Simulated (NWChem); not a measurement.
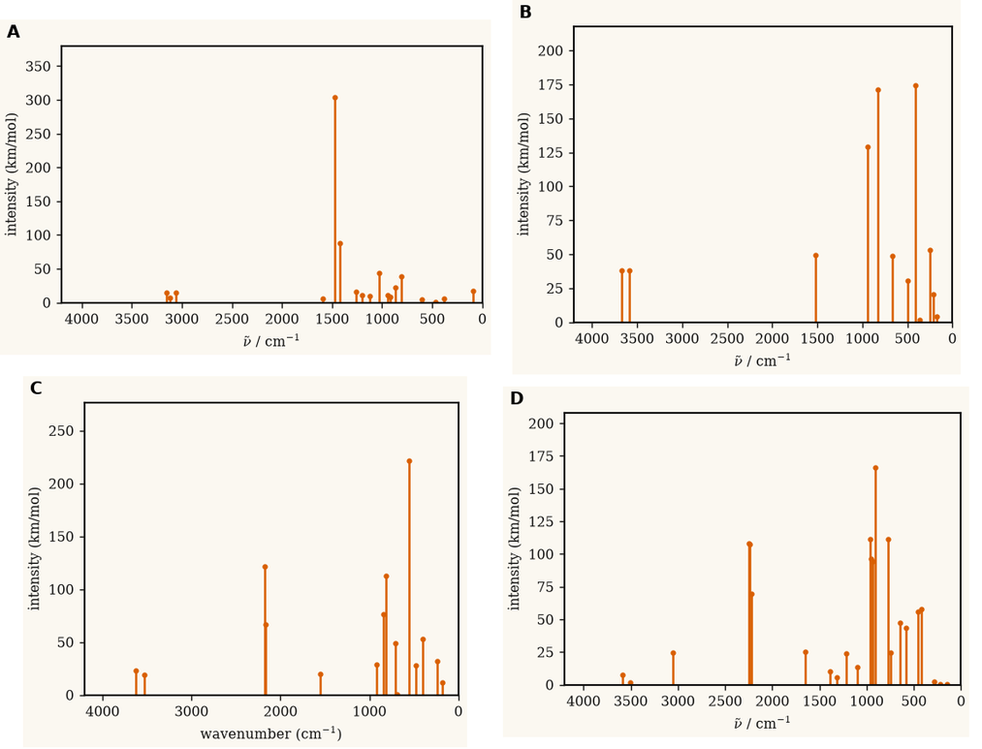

Unscaled harmonic wavenumbers and double-harmonic intensities, B3LYP/def2-SVP (dispersion D3(BJ)) in NWChem 7.3.0, at a geometry relaxed at this level, isolated molecule. Modes within 2 cm⁻¹ of each other count as one line, with their intensities summed.

> Assign the panels.
1. CH₆FNSi, SMILES N[C@H](F)[SiH3]
2. AlNH₂ClF, SMILES [NH2][Al]([F])[Cl], singlet
3. C₂H₃BFN, SMILES FB1C=NC1
4. GeNH₄Cl, SMILES [NH2][GeH2][Cl], singlet

A: 3 (most intense lines at 1475.3, 1418.0 and 1027.1 cm⁻¹)
B: 2 (most intense lines at 406.2, 826.0 and 941.1 cm⁻¹)
C: 4 (most intense lines at 553.5, 2174.5 and 813.5 cm⁻¹)
D: 1 (most intense lines at 911.4, 960.8 and 772.9 cm⁻¹)

Limits of at least one run: double-zeta basis.

Cost: 4 timed runs behind this (inputs of 6 to 10 atoms) took 71 s to 6.3 min of wall time each, on one thread of various AMD EPYC and Intel Xeon processors. Launch command of the longest: `nwchem input.nw > input.out`. The hosts were shared with other jobs.
